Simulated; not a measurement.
# SnO (model cell, started as layered BN type): following an unstable mode, part 2 of 3

Aim: this structure of SnO (model cell, started as layered BN type) is to be tested for unstable modes, and one is followed downhill.

DFT PBE, scalar-relativistic, plane waves, PAW.

So far, highest frequency on the path or at a solved wavevector (cm⁻¹): step 2 (response at finite wavevector) 273. Also lowest frequency on the path (cm⁻¹): step 2 -288.

The structure was built from a prototype and need not be the compound's stable phase.

**6. Relaxation from the frozen mode**

Starting from the lowest point found, all atoms and the cell are let go, so that strain and other modes of the same symmetry can join in.

Contents of input.yaml:

```yaml
crystal:
  lattice:
    - [4.1730563351, 0.0, 0.0]
    - [-2.0865281675, 3.6139727976, 0.0]
    - [0.0, 0.0, 5.2350607344]
  atoms:
    - { symbol: Sn, position: [0.3333333333, 0.6666666667, 0.2425074702] }
    - { symbol: Sn, position: [0.6666666667, 0.3333333333, 0.7574925298] }
    - { symbol: O, position: [0.6666666667, 0.3333333333, 0.1640411119] }
    - { symbol: O, position: [0.3333333333, 0.6666666667, 0.8359588881] }
kpoints:
  mp_grid: { grid: [10, 10, 6] }
hamiltonian:
  xc: pbe
scf:
  occupations: { method: fixed }
output:
  forces: true
  stress: true
  eigenvalues: true
relax:
  adjacent_minimum: "off"
  f_tol: 0.002
  max_steps: 120
  cell: { stress_tol: 0.03 }
```

Run with:

```sh
$ dft run input.yaml --threads 4 --pin off --max-ram 7168MiB --backend cpu --events-out ev --progress --plain --runs-dir out
```

Numbers of over 12 decimals in the logs are rounded to 6 here.

Log:

```text
[...]
Crystal: 4 atoms, lattice volume = 78.952 Å³
Basis set: ecut = 420 eV, 1535 PW (Γ), exchange–correlation on 60×60×72 points (8 copies of the dense FFT grid, shifted against one another)
Bands: 24, of which v1, the nominal top of the filled ones, is band 20 counted from 1 (19 counted from 0)
Symmetry: 12 space group operations
[...]
k-points: 72 of 600
[...]
SCF iter   1: F=—  HF=-13182.232337 eV  |F-HF|=—  |Δ(HF+E_count)|=         —  Δρ=2.80e-3  dr2=3.86e-3  ethr=1.77e-3  ⟨swp⟩=5.0  Hψ=6800  notcnv=0  defer=135
[...]
SCF iter   7: F=-13182.232504 eV  HF=-13182.232504 eV  |F-HF|=2.14e-8  |Δ(HF+E_count)|=   4.43e-7  Δρ=5.40e-6  dr2=2.53e-8  ethr=2.50e-10  ⟨swp⟩=8.8  Hψ=9564  notcnv=0
SCF 1 converged in 7 iterations: F = -13182.232504 eV  dr2 = 2.53e-8
[...]
relax step   1: F+E_penalty+E_count = -13182.23250424 eV  Δ(F+E_penalty+E_count) = +0.000e0 eV  max|allowed force component| = 4.320e-1 eV/Å  Δτ_max = 0.0000 Å  P = +1.239 GPa  Ω = 78.952 Å³  (7 SCF iters, dr2 threshold 1.00e-7 eV, accepted)
Crystal: 4 atoms, lattice volume = 81.180 Å³
Basis set: ecut = 420 eV, 1579 PW (Γ), exchange–correlation on 60×60×72 points (8 copies of the dense FFT grid, shifted against one another)
[...]
iter 1 solved again at ethr=2.93e-5 eV; its pass at ethr=3.10e-3 eV (dr2=1.17e-2 eV) is discarded
[...]
SCF iter   7: F=-13182.465330 eV  HF=-13182.465330 eV  |F-HF|=7.81e-8  |Δ(HF+E_count)|=   1.12e-6  Δρ=5.31e-6  dr2=3.50e-8  ethr=1.00e-9  ⟨swp⟩=8.3  Hψ=9013  notcnv=0
SCF 2 converged in 7 iterations: F = -13182.465330 eV  dr2 = 3.50e-8
relax step   2: F+E_penalty+E_count = -13182.46533013 eV  Δ(F+E_penalty+E_count) = -2.328e-1 eV  max|allowed force component| = 1.826e-1 eV/Å  Δτ_max = 0.0837 Å  P = -0.639 GPa  Ω = 81.180 Å³  energy of the carried Pulay correction = -4.733e-3 eV  (7 SCF iters, dr2 threshold 4.00e-7 eV, accepted)
Crystal: 4 atoms, lattice volume = 78.352 Å³
Basis set: ecut = 420 eV, 1543 PW (Γ), exchange–correlation on 60×60×72 points (8 copies of the dense FFT grid, shifted against one another)
[...]
SCF iter   7: F=-13182.633640 eV  HF=-13182.633640 eV  |F-HF|=1.23e-7  |Δ(HF+E_count)|=   3.80e-6  Δρ=1.11e-5  dr2=9.09e-8  ethr=1.00e-9  ⟨swp⟩=9.3  Hψ=9711  notcnv=0
SCF 3 converged in 7 iterations: F = -13182.633640 eV  dr2 = 9.09e-8
relax step   3: F+E_penalty+E_count = -13182.63363998 eV  Δ(F+E_penalty+E_count) = -1.683e-1 eV  max|allowed force component| = 7.038e-1 eV/Å  Δτ_max = 0.0641 Å  P = +3.231 GPa  Ω = 78.352 Å³  energy of the carried Pulay correction = +1.297e-3 eV  (7 SCF iters, dr2 threshold 4.00e-7 eV, accepted)
[... from here on, the SCF cycles and remarks between the steps are left out ...]
relax step   4: F+E_penalty+E_count = -13182.43619227 eV  Δ(F+E_penalty+E_count) = +1.974e-1 eV  max|allowed force component| = 1.719e0 eV/Å  Δτ_max = 0.1591 Å  P = +0.402 GPa  Ω = 75.783 Å³  energy of the carried Pulay correction = +6.967e-3 eV  (7 SCF iters, dr2 threshold 4.00e-7 eV, rejected (line search))
relax step   5: F+E_penalty+E_count = -13182.69319381 eV  Δ(F+E_penalty+E_count) = -5.955e-2 eV  max|allowed force component| = 1.532e-1 eV/Å  Δτ_max = 0.0232 Å  P = +0.986 GPa  Ω = 79.251 Å³  energy of the carried Pulay correction = -6.428e-4 eV  (11 SCF iters, accepted)
relax step   6: F+E_penalty+E_count = -13182.71243568 eV  Δ(F+E_penalty+E_count) = -1.924e-2 eV  max|allowed force component| = 1.521e-2 eV/Å  Δτ_max = 0.0177 Å  P = +0.190 GPa  Ω = 79.849 Å³  energy of the carried Pulay correction = -1.923e-3 eV  (6 SCF iters, dr2 threshold 4.00e-7 eV, accepted)
relax step   7: F+E_penalty+E_count = -13182.71369658 eV  Δ(F+E_penalty+E_count) = -1.261e-3 eV  max|allowed force component| = 1.770e-2 eV/Å  Δτ_max = 0.0084 Å  P = -0.009 GPa  Ω = 80.223 Å³  energy of the carried Pulay correction = -2.717e-3 eV  (5 SCF iters, dr2 threshold 4.00e-7 eV, accepted)
relax step   8: F+E_penalty+E_count = -13182.71348287 eV  Δ(F+E_penalty+E_count) = +2.137e-4 eV  max|allowed force component| = 1.086e-3 eV/Å  Δτ_max = 0.0021 Å  P = -0.003 GPa  Ω = 80.344 Å³  energy of the carried Pulay correction = -2.974e-3 eV  (5 SCF iters, dr2 threshold 1.96e-8 eV, accepted)
relax step   9: F+E_penalty+E_count = -13182.77842543 eV  Δ(F+E_penalty+E_count) = -6.494e-2 eV  max|allowed force component| = 4.954e-2 eV/Å  Δτ_max = 0.0000 Å  P = +0.922 GPa  Ω = 80.344 Å³  stress off target by 2.69e0 GPa  SCF on the basis re-selected at this cell (its energy is not comparable with the rows above)  (8 SCF iters)
relax step  10: F+E_penalty+E_count = -13182.80017867 eV  Δ(F+E_penalty+E_count) = -2.175e-2 eV  max|allowed force component| = 2.473e-2 eV/Å  Δτ_max = 0.0296 Å  P = +0.253 GPa  Ω = 82.659 Å³  energy of the carried Pulay correction = -6.201e-3 eV  (6 SCF iters, dr2 threshold 4.00e-7 eV, accepted)
relax step  11: F+E_penalty+E_count = -13182.80153773 eV  Δ(F+E_penalty+E_count) = -1.359e-3 eV  max|allowed force component| = 1.293e-2 eV/Å  Δτ_max = 0.0350 Å  P = +0.031 GPa  Ω = 85.185 Å³  energy of the carried Pulay correction = -1.449e-2 eV  (6 SCF iters, dr2 threshold 4.00e-7 eV, accepted)
relax step  12: F+E_penalty+E_count = -13182.80030739 eV  Δ(F+E_penalty+E_count) = +1.230e-3 eV  max|allowed force component| = 5.749e-2 eV/Å  Δτ_max = 0.0098 Å  P = -0.104 GPa  Ω = 85.478 Å³  energy of the carried Pulay correction = -1.561e-2 eV  (6 SCF iters, dr2 threshold 8.57e-8 eV, rejected (line search))
relax step  13: F+E_penalty+E_count = -13182.80156484 eV  Δ(F+E_penalty+E_count) = -2.711e-5 eV  max|allowed force component| = 8.450e-3 eV/Å  Δτ_max = 0.0031 Å  P = +0.060 GPa  Ω = 85.242 Å³  energy of the carried Pulay correction = -1.473e-2 eV  (8 SCF iters, accepted)
relax step  14: F+E_penalty+E_count = -13182.80020828 eV  Δ(F+E_penalty+E_count) = +1.357e-3 eV  max|allowed force component| = 1.772e-2 eV/Å  Δτ_max = 0.0028 Å  P = -0.091 GPa  Ω = 85.618 Å³  energy of the carried Pulay correction = -1.612e-2 eV  (6 SCF iters, dr2 threshold 3.12e-8 eV, accepted)
relax step  15: F+E_penalty+E_count = -13182.80069806 eV  Δ(F+E_penalty+E_count) = -4.898e-4 eV  max|allowed force component| = 4.786e-5 eV/Å  Δτ_max = 0.0004 Å  P = -0.000 GPa  Ω = 85.494 Å³  energy of the carried Pulay correction = -1.566e-2 eV  (4 SCF iters, dr2 threshold 2.87e-8 eV, accepted)
relax step  16: F+E_penalty+E_count = -13182.82381756 eV  Δ(F+E_penalty+E_count) = -2.312e-2 eV  max|allowed force component| = 8.167e-3 eV/Å  Δτ_max = 0.0000 Å  P = +0.113 GPa  Ω = 85.494 Å³  stress off target by 5.33e-1 GPa  SCF on the basis re-selected at this cell (its energy is not comparable with the rows above)  (7 SCF iters)
relax step  17: F+E_penalty+E_count = -13182.82263765 eV  Δ(F+E_penalty+E_count) = +1.180e-3 eV  max|allowed force component| = 1.054e-2 eV/Å  Δτ_max = 0.0238 Å  P = +0.013 GPa  Ω = 87.331 Å³  energy of the carried Pulay correction = -4.512e-3 eV  (6 SCF iters, dr2 threshold 4.00e-7 eV, accepted)
relax step  18: F+E_penalty+E_count = -13182.82183709 eV  Δ(F+E_penalty+E_count) = +8.006e-4 eV  max|allowed force component| = 2.654e-3 eV/Å  Δτ_max = 0.0046 Å  P = -0.001 GPa  Ω = 87.682 Å³  energy of the carried Pulay correction = -5.471e-3 eV  (6 SCF iters, dr2 threshold 3.91e-8 eV, accepted)
relax step  19: F+E_penalty+E_count = -13182.82202073 eV  Δ(F+E_penalty+E_count) = -1.836e-4 eV  max|allowed force component| = 7.818e-3 eV/Å  Δτ_max = 0.0012 Å  P = -0.026 GPa  Ω = 87.612 Å³  energy of the carried Pulay correction = -5.284e-3 eV  (6 SCF iters, dr2 threshold 4.40e-10 eV, rejected (line search))
relax step  20: F+E_penalty+E_count = -13182.82196161 eV  Δ(F+E_penalty+E_count) = -1.245e-4 eV  max|allowed force component| = 4.553e-4 eV/Å  Δτ_max = 0.0006 Å  P = +0.000 GPa  Ω = 87.636 Å³  energy of the carried Pulay correction = -5.348e-3 eV  (7 SCF iters, accepted)
relax step  21: F+E_penalty+E_count = -13182.82827512 eV  Δ(F+E_penalty+E_count) = -6.314e-3 eV  max|allowed force component| = 1.468e-3 eV/Å  Δτ_max = 0.0000 Å  P = +0.022 GPa  Ω = 87.636 Å³  stress off target by 1.37e-1 GPa  SCF on the basis re-selected at this cell (its energy is not comparable with the rows above)  (7 SCF iters)
relax step  22: F+E_penalty+E_count = -13182.82713911 eV  Δ(F+E_penalty+E_count) = +1.136e-3 eV  max|allowed force component| = 2.308e-3 eV/Å  Δτ_max = 0.0084 Å  P = +0.017 GPa  Ω = 88.284 Å³  energy of the carried Pulay correction = -1.487e-3 eV  (6 SCF iters, dr2 threshold 4.69e-8 eV, accepted)
relax step  23: F+E_penalty+E_count = -13182.82677712 eV  Δ(F+E_penalty+E_count) = +3.620e-4 eV  max|allowed force component| = 6.804e-3 eV/Å  Δτ_max = 0.0013 Å  P = -0.028 GPa  Ω = 88.443 Å³  energy of the carried Pulay correction = -1.857e-3 eV  (6 SCF iters, dr2 threshold 3.72e-9 eV, accepted)
relax step  24: F+E_penalty+E_count = -13182.82673208 eV  Δ(F+E_penalty+E_count) = +4.504e-5 eV  max|allowed force component| = 1.339e-3 eV/Å  Δτ_max = 0.0008 Å  P = +0.002 GPa  Ω = 88.462 Å³  energy of the carried Pulay correction = -1.907e-3 eV  (5 SCF iters, dr2 threshold 2.89e-9 eV, accepted)
relax step  25: F+E_penalty+E_count = -13182.82879275 eV  Δ(F+E_penalty+E_count) = -2.061e-3 eV  max|allowed force component| = 1.229e-3 eV/Å  Δτ_max = 0.0000 Å  P = +0.008 GPa  Ω = 88.462 Å³  stress off target by 3.93e-2 GPa  SCF on the basis re-selected at this cell (its energy is not comparable with the rows above)  (6 SCF iters)
relax step  26: F+E_penalty+E_count = -13182.82841731 eV  Δ(F+E_penalty+E_count) = +3.754e-4 eV  max|allowed force component| = 2.181e-4 eV/Å  Δτ_max = 0.0023 Å  P = +0.004 GPa  Ω = 88.647 Å³  energy of the carried Pulay correction = -4.110e-4 eV  (6 SCF iters, dr2 threshold 3.86e-9 eV, accepted)
relax step  27: F+E_penalty+E_count = -13182.82816435 eV  Δ(F+E_penalty+E_count) = +2.530e-4 eV  max|allowed force component| = 7.864e-5 eV/Å  Δτ_max = 0.0014 Å  P = +0.000 GPa  Ω = 88.762 Å³  energy of the carried Pulay correction = -6.694e-4 eV  (8 SCF iters, accepted)
Basis set: ecut = 420 eV, 1727 PW (Γ), exchange–correlation on 54×54×96 points (8 copies of the dense FFT grid, shifted against one another)
[...]
SCF iter   6: F=-13182.828856 eV  HF=-13182.828856 eV  |F-HF|=1.64e-11  |Δ(HF+E_count)|=  3.27e-11  Δρ=4.61e-8  dr2=1.78e-12  ethr=1.00e-12  ⟨swp⟩=9.3  Hψ=9801  notcnv=0
SCF 28 converged in 6 iterations: F = -13182.828856 eV  dr2 = 1.78e-12
relax step  28: F+E_penalty+E_count = -13182.82885582 eV  Δ(F+E_penalty+E_count) = -6.915e-4 eV  max|allowed force component| = 3.363e-5 eV/Å  Δτ_max = 0.0000 Å  P = +0.002 GPa  Ω = 88.762 Å³  stress off target by 1.45e-2 GPa  SCF on the basis re-selected at this cell (its energy is not comparable with the rows above)  (6 SCF iters)
[...]
SCF converged after 6 iterations
Free energy (F): -13182.828856 eV
[...]
Internal energy: -13182.828856 eV  (E = F + TS)
E sigma→0 (E₀):  -13182.828856 eV
Fermi energy:    6.150400 eV
[...]
--- Forces (eV/Å), atoms counted from 1 ---
  atom   1  Sn     0.00000000     0.00000000    -0.00002987
  atom   2  Sn    -0.00000000     0.00000000     0.00002987
  atom   3  O      0.00000000     0.00000000     0.00003363
  atom   4  O      0.00000000    -0.00000000    -0.00003363
  max |Σ_I F_I| component: 9.25e-17 eV/Å
--- Stress (GPa, compression-positive) ---
       -0.003986      -0.000000       0.000000
       -0.000000      -0.003986      -0.000000
        0.000000      -0.000000       0.014453
  P = ⅓ Tr σ = 0.0022 GPa (0.022 kbar)
--- Band table (eV; the first three rows and the last of 72) ---
  k-point 0: bands = [... 16 lower, 2.5158, 3.8333, 3.8333, 6.1504, 8.8926, 11.2349, 11.2349, 11.6565]
  k-point 1: bands = [... 16 lower, 2.5170, 3.8322, 3.8322, 5.8946, 9.0026, 11.2100, 11.2100, 11.5646]
  k-point 2: bands = [... 16 lower, 2.5199, 3.8300, 3.8300, 5.3777, 9.2031, 11.1629, 11.1629, 11.3811]
  k-point 71: bands = [... 16 lower, 3.4106, 3.5504, 5.5899, 5.9229, 8.8556, 9.4717, 10.1867, 10.2686]
--- Relaxed structure (23 steps of the walk, 20 accepted, 5 SCFs on fresh bases) ---
  F+E_penalty+E_count = -13182.82885582 eV   max|allowed force component| = 3.363e-5 eV/Å   (the final SCF, on the basis selected at the relaxed cell)
  cell:  # Å, volume = 88.7622 Å³
    - [3.896172, -2.695210925101123e-11, 5.975192418517728e-17]
    - [-1.948086, 3.374184, -2.987596209223066e-17]
    - [7.495823851609834e-17, 0, 6.751828]
  atoms:
    - { symbol: Sn, position: [0.333333, 0.666667, 0.207370] }
    - { symbol: Sn, position: [0.666667, 0.333333, 0.792630] }
    - { symbol: O, position: [0.666667, 0.333333, 0.113819] }
    - { symbol: O, position: [0.333333, 0.666667, 0.886181] }
```

Run time: 58 s. Hardware: 4 threads of Arm Neoverse V2, shared host; peak memory 0.47 GiB; 3.7 min of CPU time.

Step by step (22 of 28):

| step | energy less that of the first step (eV) | largest force component (eV/Å) | pressure (GPa) | volume (Å³) |
| --- | --- | --- | --- | --- |
| 1 | 0.0000 | 0.4320 | 1.24 | 78.95 |
| 2 | -0.2328 | 0.1826 | -0.64 | 81.18 |
| 4 | -0.2037 | 1.7191 | 0.40 | 75.78 |
| 5 | -0.4607 | 0.1532 | 0.99 | 79.25 |
| 6 | -0.4799 | 0.0152 | 0.19 | 79.85 |
| 7 | -0.4812 | 0.0177 | -0.01 | 80.22 |
| 9* | -0.5459 | 0.0495 | 0.92 | 80.34 |
| 10 | -0.5677 | 0.0247 | 0.25 | 82.66 |
| 11 | -0.5690 | 0.0129 | 0.03 | 85.18 |
| 13 | -0.5691 | 0.0084 | 0.06 | 85.24 |
| 14 | -0.5677 | 0.0177 | -0.09 | 85.62 |
| 15 | -0.5682 | 0.0000 | 0.00 | 85.49 |
| 16* | -0.5913 | 0.0082 | 0.11 | 85.49 |
| 18 | -0.5893 | 0.0027 | 0.00 | 87.68 |
| 19 | -0.5895 | 0.0078 | -0.03 | 87.61 |
| 20 | -0.5895 | 0.0005 | 0.00 | 87.64 |
| 22 | -0.5946 | 0.0023 | 0.02 | 88.28 |
| 23 | -0.5943 | 0.0068 | -0.03 | 88.44 |
| 24 | -0.5942 | 0.0013 | 0.00 | 88.46 |
| 25* | -0.5963 | 0.0012 | 0.01 | 88.46 |
| 27 | -0.5957 | 0.0001 | 0.00 | 88.76 |
| 28* | -0.5964 | 0.0000 | 0.00 | 88.76 |

Relaxation steps marked * repeat the geometry before them on a plane-wave basis chosen anew for their cell, so energy and pressure can jump there. Other such steps can lie between the rows shown. Relaxation steps 4, 12, 19 were tried and not accepted.

The run keeps the 12 symmetry operations that it works with, so distortions that break them were not tested.

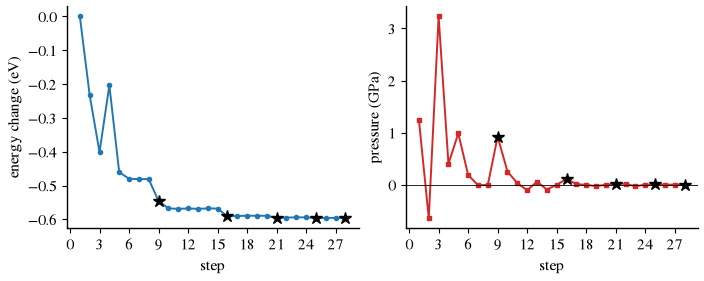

Energy and pressure along the relaxation. Stars mark steps on a basis chosen anew.

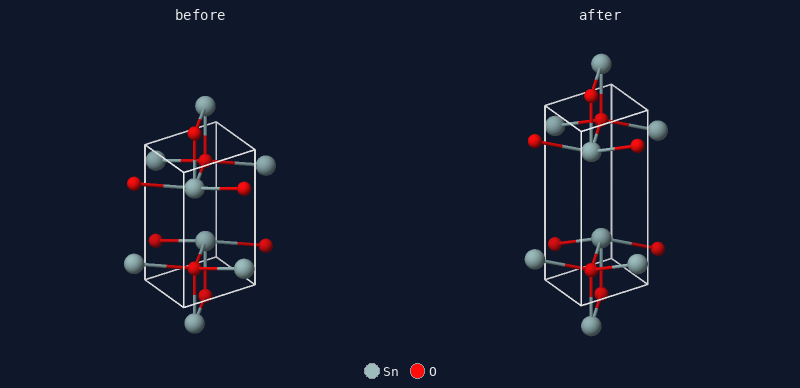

The structure before and after the relaxation, drawn at the same scale.

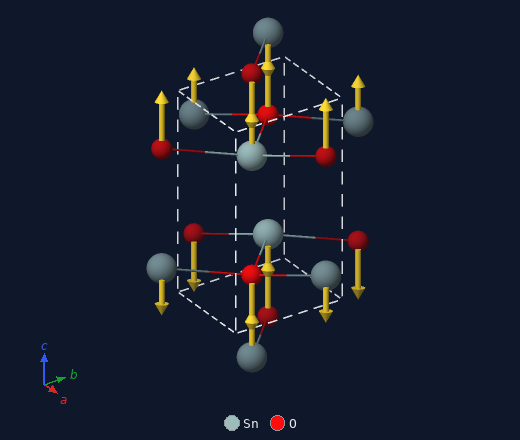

Displacements in the relaxation, exaggerated, measured against the changing cell; the longest in the cell stands for 0.34 Å. Some periodic images of atoms are drawn too.

| cell as run | before | after | change |
| --- | --- | --- | --- |
| a (Å) | 4.173 | 3.896 | -6.6 % |
| b (Å) | 4.173 | 3.896 | -6.6 % |
| c (Å) | 5.235 | 6.752 | +29.0 % |
| volume (Å³/atom) | 19.74 | 22.19 | +12.4 % |

The atoms that moved most (Å, as changes of fractional coordinates times the final cell):

```
atom     dx     dy      dz  length
  O4  0.000  0.000   0.339   0.339
  O3  0.000  0.000  -0.339   0.339
 Sn1  0.000  0.000  -0.237   0.237
 Sn2  0.000  0.000   0.237   0.237
```

The relaxed structure:

```xyz
4
Lattice="3.8962 0.0000 0.0000 -1.9481 3.3742 0.0000 0.0000 0.0000 6.7518" Properties=species:S:1:pos:R:3 pbc="T T T"
Sn    0.0000    2.2495    1.4001
Sn    1.9481    1.1247    5.3517
O     1.9481    1.1247    0.7685
O     0.0000    2.2495    5.9833
```

This step gave:

| Item | Value |
| --- | --- |
| pressure | 0.002160 GPa |
| gap on the k-mesh | 1.331 eV |
| volume per atom | 22.19 Å³ |

The distorted start has space group P-3m1; the relaxation ends in P-3m1.

**7. The new phase in its own primitive cell**

The relaxed structure is symmetrised, reduced to its primitive cell and relaxed tightly, as its phonons need.

Contents of input.yaml:

```yaml
crystal:
  lattice:
    - [3.8961715481, 0.0, 0.0]
    - [-1.9480857741, 3.3741835382, 0.0]
    - [0.0, 0.0, 6.7518281371]
  atoms:
    - { symbol: Sn, position: [0.3333333333, 0.6666666667, 0.2073696304] }
    - { symbol: Sn, position: [0.6666666667, 0.3333333333, 0.7926303696] }
    - { symbol: O, position: [0.6666666667, 0.3333333333, 0.1138192821] }
    - { symbol: O, position: [0.3333333333, 0.6666666667, 0.8861807179] }
kpoints:
  mp_grid: { grid: [9, 9, 4] }
hamiltonian:
  xc: pbe
scf:
  occupations: { method: fixed }
output:
  forces: true
  stress: true
  eigenvalues: true
relax:
  adjacent_minimum: "off"
  f_tol: 0.001
  max_steps: 60
  cell: { stress_tol: 0.01 }
```

Log:

```text
[...]
Crystal: 4 atoms, lattice volume = 88.762 Å³
Basis set: ecut = 420 eV, 1727 PW (Γ), exchange–correlation on 54×54×96 points (8 copies of the dense FFT grid, shifted against one another)
Bands: 24, of which v1, the nominal top of the filled ones, is band 20 counted from 1 (19 counted from 0)
Symmetry: 12 space group operations
[...]
k-points: 43 of 324
[...]
--- Relaxed structure (3 steps of the walk, 3 accepted, 1 SCFs on fresh bases) ---
[...]
cell:  # Å, volume = 88.8346 Å³
    - [3.895933, 2.8865751170724126e-11, 0]
    - [-1.947966, 3.373977, 0]
    - [0, 0, 6.758162]
  atoms:
    - { symbol: Sn, position: [0.333333, 0.666667, 0.207188] }
    - { symbol: Sn, position: [0.666667, 0.333333, 0.792812] }
    - { symbol: O, position: [0.666667, 0.333333, 0.113715] }
    - { symbol: O, position: [0.333333, 0.666667, 0.886285] }
[key lines of the parts left out:]
SCF converged after 7 iterations
Free energy (F): -13182.828818 eV
Fermi energy:    6.139091 eV
P = ⅓ Tr σ = 0.0041 GPa (0.041 kbar)
```

Run time: 5.3 s. Hardware: 4 threads; peak memory 0.43 GiB; 20 s of CPU time.

Little changed from the start: no atom moved by 0.005 Å and no cell edge by 0.1 %.

This step gave:

- pressure: 0.004117 GPa
- gap on the k-mesh: 1.422 eV
- volume per atom: 22.21 Å³
- direct gap on mesh: 1.570 eV

The largest force component left is 0.49 meV/Å and the pressure is 0.004 GPa, within the tolerances set. The cell now holds 22.21 Å³/atom.

[end of part 2 of 3]

[Logs are printed without paths, hosts, clocks, repeated set-up lines and the standing remarks that a program may print on its own settings, such as how far it seeks lower states.]

[Hosts, paths, dates, database ids (printed as entryN), source tags and the programs' standing remarks are cut or masked in the printed files.]
